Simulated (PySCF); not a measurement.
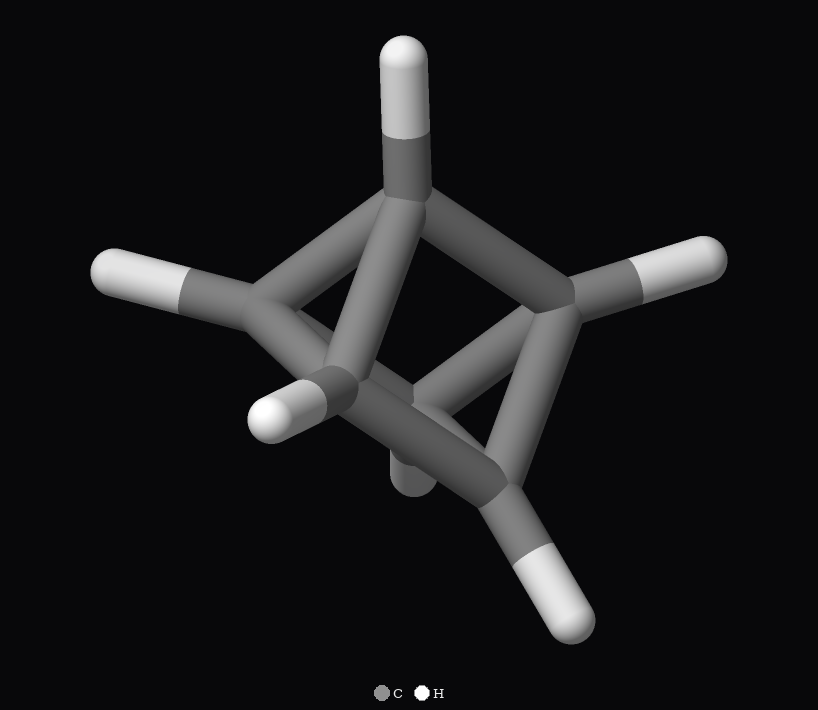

Computed geometry: GFN2-xTB optimisation. No frequency run is at hand to confirm it as a minimum. Properties computed with PBE0/pcSseg-1, gas phase (PySCF 2.14.0).

Predict the main results.

The species is C₆H₆ (`C12C3C1C1C2C31`).
- HOMO energy (Kohn–Sham orbital): −6.60 eV
- LUMO energy (Kohn–Sham orbital): 1.84 eV
- HOMO–LUMO gap: 8.43 eV

Time and hardware: the PBE0/pcSseg-1 NMR shielding run behind this (12 atoms in its input) took 11 s of wall time on one thread (processor not recorded).
